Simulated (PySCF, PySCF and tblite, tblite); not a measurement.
# C₈H₁₁+: a path driven as rotation about a bond, and NMR exchange

How fast is rotation about a bond in C₈H₁₁+ (`C#CCC[CH+]C(=C)C`), and when do the exchanging lines merge?

Programs: PySCF 2.14.0 with density-fitted response routines of our own, and tblite 0.8.0. All values are computed, except where a source is named. Atoms count from 0 throughout.

## Step 1: The molecule as given

19 atoms, charge 1, multiplicity 1; geometry from: force field or distance geometry start.

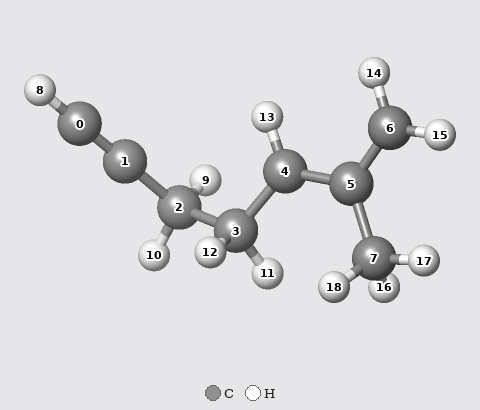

The starting geometry (carbon grey, hydrogen white), atoms numbered.

## Step 2: GFN2-xTB relaxation, start minimum

The job: settings as JSON, then the geometry in Å.

```
{"job": {"xc": "GFN2-xTB", "basis": "xTB", "kind": "relax"}, "charge": 1, "multiplicity": 1}
C      3.710200     0.932700     0.074900
C      2.909600     0.050100     0.240600
C      1.961700    -1.052100     0.470200
C      0.619100    -0.800400    -0.261800
C     -0.209500     0.280200     0.375700
C     -1.613400     0.487300     0.051800
C     -2.262500     1.534100     0.584100
C     -2.294500    -0.466800    -0.868900
H      4.404000     1.723000    -0.078700
H      1.779100    -1.191300     1.545400
H      2.388300    -1.982000     0.088200
H      0.054000    -1.751800    -0.222600
H      0.798100    -0.562700    -1.296900
H      0.295100     1.017800     0.990300
H     -1.782200     2.244200     1.259300
H     -3.313800     1.714100     0.381600
H     -2.314600    -1.476800    -0.443400
H     -3.342300    -0.187200    -1.058600
H     -1.796400    -0.503100    -1.838600
```

Command:

```
> OMP_NUM_THREADS=1 python ens_run.py task.json out
```

One launch serves the whole session.

The log of the run:

```text
step      E/eV     max force
  0    -602.74038    2.290
  1    -602.85709    1.184
  2    -602.88253    1.435
  3    -602.90040    1.008
  4    -602.92147    0.250
  5    -602.92863    0.174
  6    -602.93285    0.166
  7    -602.93715    0.157
  8    -602.94020    0.113
  9    -602.94184    0.099
 10    -602.94288    0.081
 11    -602.94388    0.072
 12    -602.94476    0.066
 13    -602.94537    0.060
 14    -602.94578    0.053
 15    -602.94616    0.040
 16    -602.94653    0.041
 17    -602.94687    0.036
 18    -602.94723    0.046
 19    -602.94773    0.054
 20    -602.94841    0.056
 21    -602.94911    0.058
 22    -602.94963    0.056
 23    -602.95003    0.051
 24    -602.95047    0.045
 25    -602.95106    0.057
 26    -602.95167    0.058
 27    -602.95216    0.056
 28    -602.95260    0.060
 29    -602.95314    0.054
 30    -602.95388    0.070
 31    -602.95485    0.076
 32    -602.95595    0.087
 33    -602.95706    0.101
 34    -602.95807    0.086
 35    -602.95892    0.057
 36    -602.95955    0.046
 37    -602.95998    0.051
 38    -602.96030    0.046
 39    -602.96058    0.039
 40    -602.96088    0.042
 41    -602.96119    0.044
 42    -602.96146    0.038
 43    -602.96171    0.040
 44    -602.96199    0.041
 45    -602.96235    0.047
 46    -602.96282    0.055
 47    -602.96336    0.059
 48    -602.96395    0.074
 49    -602.96464    0.085
 50    -602.96550    0.072
 51    -602.96645    0.080
 52    -602.96738    0.082
 53    -602.96830    0.087
 54    -602.96928    0.108
 55    -602.97045    0.112
 56    -602.97198    0.118
 57    -602.97377    0.110
 58    -602.97494    0.057
 59    -602.97559    0.066
 60    -602.97627    0.070
 61    -602.97716    0.081
 62    -602.97844    0.093
 63    -602.97955    0.084
 64    -602.98043    0.087
 65    -602.98117    0.086
 66    -602.98202    0.127
 67    -602.98253    0.304
 68    -602.98347    0.070
 69    -602.98397    0.099
 70    -602.98431    0.068
 71    -602.98465    0.042
 72    -602.98510    0.037
 73    -602.98540    0.040
 74    -602.98566    0.045
 75    -602.98601    0.057
 76    -602.98636    0.047
 77    -602.98667    0.043
 78    -602.98689    0.042
 79    -602.98707    0.036
 80    -602.98724    0.035
 81    -602.98744    0.035
 82    -602.98768    0.040
 83    -602.98793    0.039
 84    -602.98816    0.038
 85    -602.98836    0.033
 86    -602.98855    0.040
 87    -602.98882    0.041
 88    -602.98920    0.054
 89    -602.98965    0.062
 90    -602.99000    0.056
 91    -602.99024    0.052
 92    -602.99041    0.039
 93    -602.99056    0.035
 94    -602.99066    0.020
 95    -602.99073    0.021
 96    -602.99078    0.025
 97    -602.99083    0.017
 98    -602.99087    0.011
 99    -602.99089    0.009
100    -602.99090    0.010
101    -602.99092    0.008
102    -602.99093    0.006
103    -602.99094    0.005
104    -602.99094    0.005
105    -602.99095    0.005
106    -602.99096    0.006
107    -602.99097    0.008
108    -602.99098    0.008
109    -602.99099    0.009
110    -602.99100    0.008
111    -602.99102    0.008
112    -602.99103    0.009
113    -602.99104    0.007
114    -602.99105    0.009
115    -602.99107    0.008
116    -602.99108    0.013
117    -602.99110    0.018
118    -602.99112    0.018
119    -602.99114    0.013
120    -602.99117    0.010
121    -602.99120    0.013
122    -602.99124    0.023
123    -602.99129    0.026
124    -602.99136    0.023
125    -602.99142    0.016
126    -602.99149    0.018
127    -602.99155    0.026
128    -602.99162    0.027
129    -602.99167    0.019
130    -602.99172    0.017
131    -602.99175    0.036
132    -602.99178    0.017
133    -602.99180    0.011
134    -602.99183    0.008
135    -602.99184    0.008
136    -602.99185    0.006
137    -602.99186    0.007
138    -602.99188    0.007
139    -602.99189    0.007
140    -602.99189    0.005
141    -602.99190    0.005
142    -602.99191    0.006
143    -602.99192    0.008
144    -602.99193    0.009
145    -602.99194    0.008
146    -602.99195    0.006
147    -602.99196    0.006
148    -602.99197    0.006
149    -602.99197    0.005
150    -602.99198    0.005
151    -602.99198    0.004
152    -602.99198    0.004
153    -602.99199    0.004
154    -602.99199    0.004
155    -602.99199    0.002
```

The energy fell by 0.252 eV, and the atoms moved 0.41 Å (root mean square).

## Step 3: Relaxed scan, rotation

The job: settings as JSON, then the geometry in Å.

```
{"job": {"xc": "GFN2-xTB", "basis": "xTB", "coordinate": [["t", [6, 5, 4, 3], 0.25], ["t", [6, 5, 4, 13], 0.25], ["t", [7, 5, 4, 3], 0.25], ["t", [7, 5, 4, 13], 0.25]], "kind": "drive"}, "charge": 1, "multiplicity": 1}
C      3.372417     1.104660     0.548031
C      2.744646     0.088294     0.442352
C      1.971297    -1.125068     0.308910
C      0.595724    -0.900130    -0.343302
C     -0.112018     0.283944     0.075155
C     -1.499831     0.490640    -0.046271
C     -2.009489     1.668519     0.418796
C     -2.375986    -0.554491    -0.656501
H      3.948827     1.978037     0.639179
H      1.814480    -1.547383     1.306937
H      2.542763    -1.853006    -0.271527
H     -0.026785    -1.800437    -0.306095
H      0.785500    -0.736081    -1.420170
H      0.488151     1.081634     0.504471
H     -1.382097     2.429176     0.856801
H     -3.066613     1.880072     0.372350
H     -2.362966    -1.463516    -0.056662
H     -3.402671    -0.208356    -0.721172
H     -2.035154    -0.807256    -1.658742
```

The log of the run:

```text
point  coordinate     E/eV
  0    103.300     -602.96086
  1    117.800     -602.87070
  2    132.400     -602.74619
  3    147.300     -602.59054
  4    163.000     -602.44969
  5    179.100     -602.46738
  6    194.000     -602.47891
  7    210.300     -602.58219
  8    225.000     -602.72897
  9    239.500     -602.82994
 10    254.100     -602.88299
 11    268.800     -602.88984
```

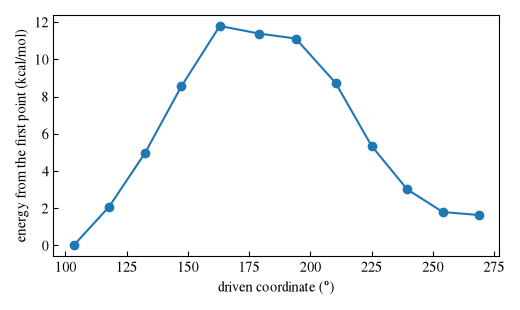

Energy along the scan.

## Step 4: Nudged elastic band, leg 1

Changed since step 3:

```diff
@@ -1,2 +1,2 @@
-{"job": {"xc": "GFN2-xTB", "basis": "xTB", "coordinate": [["t", [6, 5, 4, 3], 0.25], ["t", [6, 5, 4, 13], 0.25], ["t", [7, 5, 4, 3], 0.25], ["t", [7, 5, 4, 13], 0.25]], "kind": "drive"}, "charge": 1, "multiplicity": 1}
+{"job": {"xc": "GFN2-xTB", "basis": "xTB", "kind": "neb"}, "charge": 1, "multiplicity": 1}
 C      3.372417     1.104660     0.548031
```

The log of the run:

```text
image   E - E0 / eV
  0       0.0000
  1       0.0886
  2       0.3027
  3       0.5362
  4       0.3709
  5       0.1260
  6       0.0905
```

The run did not converge, so its numbers are no properties of the molecule.

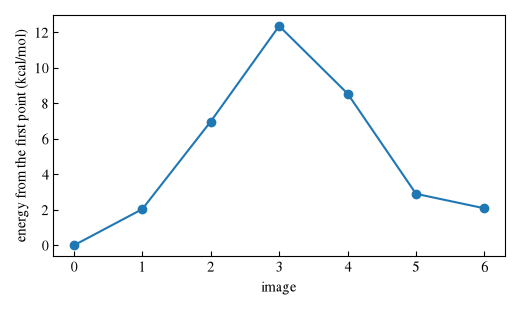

Energy along the band.

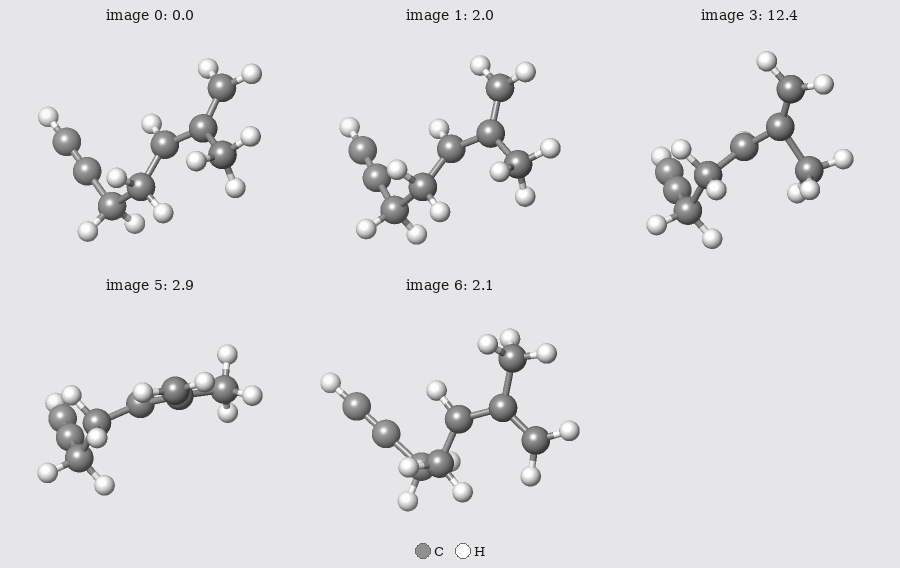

Images along the band, with energies in kcal/mol.

## Step 5: Saddle search, leg 1

The job: settings as JSON, then the geometry in Å.

```
{"job": {"xc": "GFN2-xTB", "basis": "xTB", "kind": "saddle"}, "charge": 1, "multiplicity": 1}
C      3.171003     0.542023     1.523880
C      2.614541    -0.213398     0.778663
C      1.933827    -1.104267    -0.131936
C      0.712732    -0.453398    -0.821015
C     -0.094195     0.418420    -0.020837
C     -1.505454     0.595249    -0.147938
C     -2.123787     1.667306    -0.637399
C     -2.243211    -0.647373     0.325913
H      3.692939     1.175685     2.177404
H      1.575822    -1.976334     0.424229
H      2.638632    -1.457003    -0.888081
H      0.151990    -1.162592    -1.435289
H      1.143957     0.300315    -1.513708
H      0.423087     0.943411     0.783856
H     -1.578084     2.508727    -1.027737
H     -3.196122     1.699385    -0.717383
H     -1.766757    -1.087380     1.199196
H     -3.255805    -0.350487     0.589587
H     -2.295116    -1.398290    -0.461407
```

The log of the run:

```text
step      E/eV     max force
  0    -602.44969   0.2043
  1    -602.44510   0.1490
  2    -602.43490   0.0990
  3    -602.42763   0.1216
  4    -602.43077   0.1964
  5    -602.43356   0.1838
  6    -602.43733   0.0905
  7    -602.43712   0.0737
  8    -602.43611   0.2050
  9    -602.43793   0.0181
 10    -602.43796   0.0527
 11    -602.43809   0.0054
 12    -602.43814   0.0127
 13    -602.43815   0.0030
lowest wavenumbers (cm-1): -220.7 54.6 69.3 101.9 149.4 193.7
```

Point group C1; 1 imaginary mode, 221i cm⁻¹, carried by C4, H13, C7. It was not shown to link both ends.

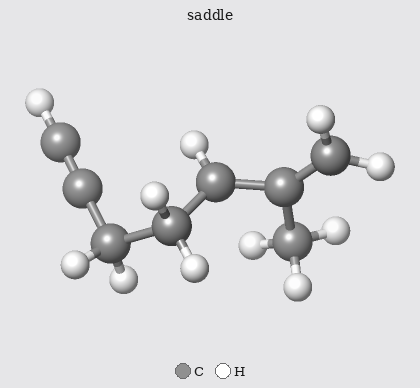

The saddle point.

## Step 6: Saddle search, leg 1

The job: settings as JSON, then the geometry in Å.

```
{"job": {"xc": "GFN2-xTB", "basis": "xTB", "kind": "saddle"}, "charge": 1, "multiplicity": 1}
C      3.092690     0.422274     1.528428
C      2.530964    -0.308052     0.764210
C      1.812571    -1.151516    -0.171197
C      0.688054    -0.375181    -0.878505
C     -0.164368     0.407536    -0.005728
C     -1.519578     0.730917    -0.257519
C     -2.262440     1.665026    -0.797944
C     -1.943775    -0.565667     0.461540
H      3.620132     1.038216     2.195301
H      1.393376    -2.009807     0.362554
H      2.512838    -1.534891    -0.916133
H      0.130660    -0.997117    -1.583857
H      1.166231     0.414582    -1.486948
H      0.290652     0.759955     0.921323
H     -1.818982     2.525948    -1.267909
H     -3.336629     1.610357    -0.796321
H     -1.174261    -1.038092     1.084404
H     -2.760728    -0.304897     1.133994
H     -2.257407    -1.289590    -0.289692
```

The log of the run:

```text
step      E/eV     max force
  0    -602.45574   0.0227
  1    -602.45724   0.0632
  2    -602.45746   0.0192
  3    -602.45810   0.0312
  4    -602.45808   0.0418
  5    -602.45694   0.0343
  6    -602.45439   0.0233
  7    -602.45473   0.0803
  8    -602.45458   0.0221
  9    -602.45623   0.0377
 10    -602.45975   0.0447
 11    -602.46227   0.0278
 12    -602.46681   0.0427
 13    -602.47073   0.0708
 14    -602.47423   0.0273
 15    -602.47748   0.0942
 16    -602.47578   0.0093
 17    -602.47762   0.0180
 18    -602.47917   0.0203
 19    -602.48039   0.0280
 20    -602.48126   0.0368
 21    -602.48187   0.0146
 22    -602.48209   0.0251
 23    -602.48212   0.0010
lowest wavenumbers (cm-1): -45.1 45.1 75.6 148.0 167.4 195.5
```

Point group C1; 1 imaginary mode, 45i cm⁻¹, carried by C7, H18, C6, C2. It was not shown to link both ends.

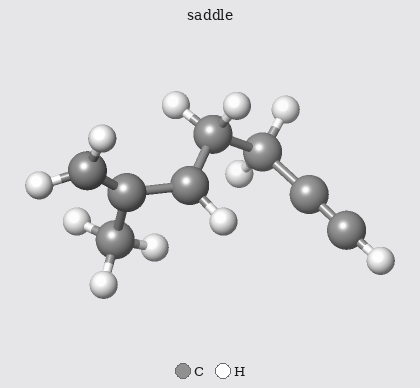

The saddle point.

## Step 7: Shieldings, start: BP86/pcSseg-1 in acetonitrile

The job: settings as JSON, then the geometry in Å.

```
{"job": {"kind": "nmr", "xc": "BP86", "basis": "pcSseg-1", "solvent": "acetonitrile", "pop": false}, "charge": 1, "multiplicity": 1}
C      3.372417     1.104660     0.548031
C      2.744646     0.088294     0.442352
C      1.971297    -1.125068     0.308910
C      0.595724    -0.900130    -0.343302
C     -0.112018     0.283944     0.075155
C     -1.499831     0.490640    -0.046271
C     -2.009489     1.668519     0.418796
C     -2.375986    -0.554491    -0.656501
H      3.948827     1.978037     0.639179
H      1.814480    -1.547383     1.306937
H      2.542763    -1.853006    -0.271527
H     -0.026785    -1.800437    -0.306095
H      0.785500    -0.736081    -1.420170
H      0.488151     1.081634     0.504471
H     -1.382097     2.429176     0.856801
H     -3.066613     1.880072     0.372350
H     -2.362966    -1.463516    -0.056662
H     -3.402671    -0.208356    -0.721172
H     -2.035154    -0.807256    -1.658742
```

The log of the run:

```text
coarse grid: 15512 points
cycle   1  E = -310.9748503078  dE =  8.734e-01  |g| = 5.489e-01  |ddm| = 4.124e+00
cycle   2  E = -310.1941503757  dE =  7.807e-01  |g| = 1.369e+00  |ddm| = 1.906e+00
cycle   3  E = -310.9972677209  dE = -8.031e-01  |g| = 4.325e-01  |ddm| = 1.777e+00
cycle   4  E = -311.0504877997  dE = -5.322e-02  |g| = 1.085e-01  |ddm| = 3.969e-01
cycle   5  E = -311.0530806542  dE = -2.593e-03  |g| = 6.745e-02  |ddm| = 1.572e-01
cycle   6  E = -311.0537194458  dE = -6.388e-04  |g| = 5.049e-02  |ddm| = 9.766e-02
cycle   7  E = -311.0544389328  dE = -7.195e-04  |g| = 1.115e-02  |ddm| = 4.760e-02
cycle   8  E = -311.0544702367  dE = -3.130e-05  |g| = 3.480e-03  |ddm| = 1.209e-02
cycle   9  E = -311.0544725808  dE = -2.344e-06  |g| = 1.617e-03  |ddm| = 3.625e-03
final grid: 148760 points
cycle  10  E = -311.1236807915  dE = -7.853e-05  |g| = 7.525e-03  |ddm| = 6.975e-02
cycle  11  E = -311.1236429425  dE =  3.785e-05  |g| = 1.408e-02  |ddm| = 1.731e-02
cycle  12  E = -311.1236907015  dE = -4.776e-05  |g| = 4.153e-03  |ddm| = 1.212e-02
cycle  13  E = -311.1236953538  dE = -4.652e-06  |g| = 3.544e-04  |ddm| = 3.142e-03
cycle  14  E = -311.1236954359  dE = -8.210e-08  |g| = 2.556e-04  |ddm| = 5.241e-04
cycle  15  E = -311.1236954506  dE = -1.465e-08  |g| = 1.170e-04  |ddm| = 2.752e-04
cycle  16  E = -311.1236954543  dE = -3.754e-09  |g| = 3.033e-05  |ddm| = 1.124e-04
cycle  17  E = -311.1236954484  dE =  5.952e-09  |g| = 8.145e-06  |ddm| = 2.703e-05
cycle  18  E = -311.1236954484  dE = -1.683e-11  |g| = 1.544e-06  |ddm| = 8.252e-06
converged SCF energy = -311.1236954484

GIAO shielding tensors (ppm)
atom      isotropic    diamagn.    paramagn.     s11        s22        s33       span
  0 C       97.071     255.648    -158.577     24.456     34.984    231.773    207.317
  1 C       92.449     263.622    -171.173     -5.755      3.885    279.217    284.971
  2 C      158.971     250.917     -91.947    139.313    163.589    174.009     34.696
  3 C      124.801     254.712    -129.911     98.779    117.382    158.241     59.462
  4 C      -73.013     262.902    -335.915   -218.454   -133.256    132.669    351.122
  5 C       18.448     262.039    -243.591    -70.397    -31.903    157.643    228.040
  6 C      -22.200     252.458    -274.658   -119.656    -83.887    136.943    256.599
  7 C      161.488     247.432     -85.944    150.291    154.552    179.622     29.331
  8 H       29.137      34.227      -5.091     24.208     24.715     38.487     14.279
  9 H       28.416      27.838       0.579     23.151     27.703     34.394     11.243
 10 H       28.100      25.074       3.027     22.502     27.660     34.139     11.637
 11 H       27.330      32.394      -5.064     22.187     27.493     32.310     10.122
 12 H       27.616      30.242      -2.626     22.110     27.650     33.089     10.978
 13 H       20.565      36.395     -15.830     12.355     20.466     28.873     16.518
 14 H       23.089      30.984      -7.894     18.223     23.622     27.423      9.199
 15 H       22.610      28.332      -5.722     17.045     23.229     27.557     10.512
 16 H       29.008      29.144      -0.136     24.960     28.287     33.777      8.818
 17 H       29.024      27.505       1.519     24.909     27.490     34.672      9.763
 18 H       29.184      29.375      -0.191     24.911     28.751     33.888      8.977
```

Wall time 20 s (1 thread of Arm Neoverse V2, shared host); peak memory 0.79 GiB.

In short: HOMO -7.11 eV, LUMO -5.47 eV.

## Step 8: Shieldings, saddle of leg 1: BP86/pcSseg-1 in acetonitrile

The job: settings as JSON, then the geometry in Å.

```
{"job": {"kind": "nmr", "xc": "BP86", "basis": "pcSseg-1", "solvent": "acetonitrile", "pop": false}, "charge": 1, "multiplicity": 1}
C      3.044657     0.380182     1.658963
C      2.502266    -0.319475     0.851536
C      1.821170    -1.140630    -0.123921
C      0.725054    -0.367691    -0.895552
C     -0.096813     0.520632    -0.120304
C     -1.500218     0.693674    -0.276262
C     -2.275919     1.642501    -0.761650
C     -1.972687    -0.597913     0.401713
H      3.550378     0.969343     2.366164
H      1.348852    -1.986405     0.384865
H      2.550165    -1.540334    -0.831787
H      0.165764    -1.013511    -1.575770
H      1.270645     0.366101    -1.521290
H      0.399324     1.031185     0.707397
H     -1.867902     2.499949    -1.268061
H     -3.348033     1.569673    -0.714502
H     -1.259309    -0.996900     1.124640
H     -2.883343    -0.353035     0.945224
H     -2.174050    -1.357344    -0.351402
```

The log of the run:

```text
coarse grid: 15512 points
cycle   1  E = -310.9215910292  dE =  9.384e-01  |g| = 6.106e-01  |ddm| = 4.092e+00
cycle   2  E = -309.7395825228  dE =  1.182e+00  |g| = 1.757e+00  |ddm| = 2.290e+00
cycle   3  E = -310.9550939386  dE = -1.216e+00  |g| = 4.733e-01  |ddm| = 2.141e+00
cycle   4  E = -311.0185733100  dE = -6.348e-02  |g| = 1.058e-01  |ddm| = 4.525e-01
cycle   5  E = -311.0184372860  dE =  1.360e-04  |g| = 1.197e-01  |ddm| = 1.853e-01
cycle   6  E = -311.0219256573  dE = -3.488e-03  |g| = 3.263e-02  |ddm| = 1.074e-01
cycle   7  E = -311.0221275677  dE = -2.019e-04  |g| = 1.626e-02  |ddm| = 3.414e-02
cycle   8  E = -311.0221899705  dE = -6.240e-05  |g| = 5.044e-03  |ddm| = 1.381e-02
cycle   9  E = -311.0221960863  dE = -6.116e-06  |g| = 1.529e-03  |ddm| = 5.246e-03
final grid: 148760 points
cycle  10  E = -311.0907530518  dE = -6.307e-05  |g| = 6.483e-03  |ddm| = 5.719e-02
cycle  11  E = -311.0907355762  dE =  1.748e-05  |g| = 1.009e-02  |ddm| = 1.562e-02
cycle  12  E = -311.0907621899  dE = -2.661e-05  |g| = 3.170e-03  |ddm| = 1.047e-02
cycle  13  E = -311.0907648581  dE = -2.668e-06  |g| = 3.868e-04  |ddm| = 2.656e-03
cycle  14  E = -311.0907649198  dE = -6.171e-08  |g| = 2.809e-04  |ddm| = 4.456e-04
cycle  15  E = -311.0907648947  dE =  2.510e-08  |g| = 7.251e-05  |ddm| = 2.312e-04
cycle  16  E = -311.0907648959  dE = -1.232e-09  |g| = 2.129e-05  |ddm| = 7.219e-05
cycle  17  E = -311.0907648961  dE = -1.098e-10  |g| = 6.754e-06  |ddm| = 2.342e-05
converged SCF energy = -311.0907648961

GIAO shielding tensors (ppm)
atom      isotropic    diamagn.    paramagn.     s11        s22        s33       span
  0 C       92.958     254.897    -161.939     22.900     33.920    222.054    199.154
  1 C       94.201     263.810    -169.609     -3.221      8.137    277.687    280.909
  2 C      152.115     251.705     -99.590    134.673    151.927    169.744     35.072
  3 C      113.256     255.345    -142.088     74.700    113.598    151.471     76.771
  4 C     -103.668     260.841    -364.509   -280.307   -173.648    142.950    423.257
  5 C       18.512     266.371    -247.860    -60.935     19.837     96.633    157.568
  6 C       63.243     250.198    -186.955    -22.287     47.457    164.558    186.845
  7 C      157.255     251.153     -93.898     98.114    177.265    196.386     98.271
  8 H       28.855      33.862      -5.007     24.223     24.627     37.715     13.492
  9 H       28.200      28.811      -0.611     23.681     27.279     33.640      9.960
 10 H       27.813      24.777       3.037     22.691     27.076     33.673     10.982
 11 H       27.295      31.866      -4.571     24.251     27.684     29.950      5.699
 12 H       27.598      29.046      -1.448     22.285     27.048     33.462     11.178
 13 H       19.197      33.375     -14.178      9.532     20.844     27.215     17.683
 14 H       25.693      30.596      -4.903     23.063     25.176     28.839      5.776
 15 H       25.592      28.187      -2.595     22.763     24.972     29.041      6.279
 16 H       29.051      31.422      -2.371     25.076     29.860     32.215      7.139
 17 H       28.854      28.207       0.647     24.606     26.453     35.501     10.895
 18 H       29.486      29.243       0.243     25.537     26.705     36.217     10.680
```

It took 20 s on 1 thread of Arm Neoverse V2, shared host; peak memory 0.8 GiB.

In short: HOMO -7.18 eV, LUMO -5.25 eV.

(Continued in part 2 of 2.)
